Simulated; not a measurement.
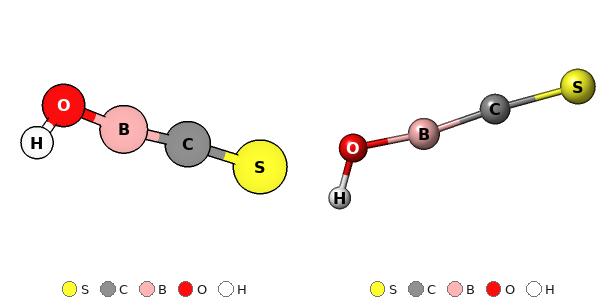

Both panels show the same species.

Computed geometry: PBE0-D4/def2-TZVP optimisation. No frequency run is at hand to confirm it as a minimum.

Description:

It has 5 atoms: 1 carbon, 1 hydrogen, 1 boron, 1 oxygen and 1 sulfur (CHBOS). All atoms lie on one plane. Coordination, clear cases only: 1 C linear; 1 O bent.

Timing: the PBE0-D4/def2-TZVP run behind this (5 atoms in its input) took 29 s (wall time) on 2 threads of Arm Neoverse V1. The host was shared, so the time is rough. The program was a development build.
